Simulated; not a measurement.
# Electron bands of MoSi₂As₄ monolayer

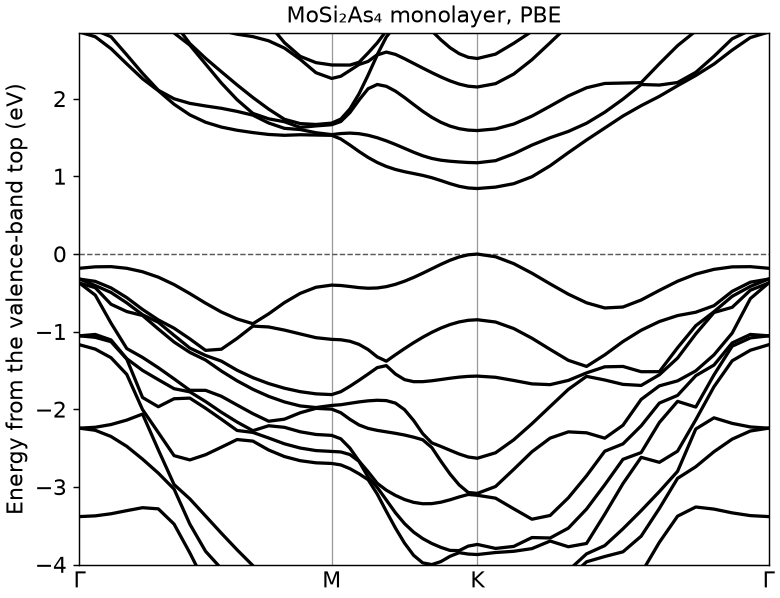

MoSi₂As₄ monolayer; a = 3.559 Å in the plane. These bands were calculated with the PBE functional (a plane-wave cutoff of 420 eV and 18 × 18 × 1 k-points). Zero is the top of the valence band.

Both band edges lie at K on this path. The smallest gap on the path, 0.84 eV, is a vertical one to within 0.01 eV. Gaps from PBE tend to fall short of measured ones, often by a third or more. Spin–orbit coupling isn't included.

| point | highest filled (eV) | lowest empty (eV) | difference (eV) |
| --- | --- | --- | --- |
| Γ | −0.18 | 2.86 | 3.04 |
| M | −0.40 | 1.53 | 1.93 |
| K | 0.00 | 0.84 | 0.84 |

Some of these levels lie outside the frame of the plot.

Cost of the run (SCF, bands and DOS, PBE-D3(BJ), Si2MoAs4, 7 atoms, k-mesh 18×18×1, cutoff 420 eV): 10 s of wall time on 4 threads of AMD EPYC 9R45 (Zen 5), shared host.
